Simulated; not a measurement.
```sh
dft run in.yaml --threads 2 --pin off --events-out ev --progress --plain --max-ram 4352MiB
```

```yaml
crystal:
  periodic: [false, false, false]
  atoms:
    - {symbol: Br, position_ang: [-1.204755, 0.650178, 0.417899]}
    - {symbol: Si, position_ang: [-3.278670, 0.345244, 0.213366]}
    - {symbol: Br, position_ang: [1.803316, -1.028412, -0.577106]}
    - {symbol: H, position_ang: [2.849670, -0.154576, -0.168026]}
basis:
  gaussian: {orbitals: def2-TZVPP}
total_charge: 1
hamiltonian: {xc: {name: B3LYP}, dispersion: d4}
```

Work out the structure from the coordinates.

Formula Br₂HSi⁺. Judged by distances it falls into 2 fragments: SiBr, HBr. All atoms lie on one plane.

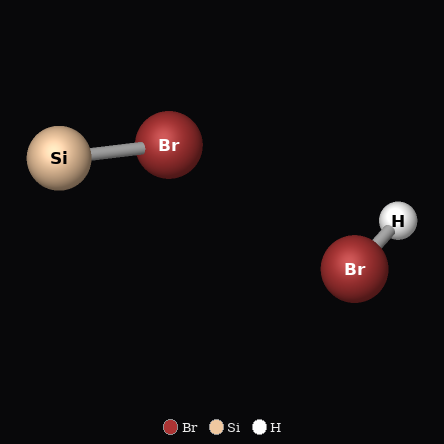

Timing: the B3LYP-D4/def2-TZVPP run behind this (4 atoms in its input) took 2.3 s of wall time on 2 threads of Arm Neoverse V2. The host was shared with other jobs. The program was a development build.
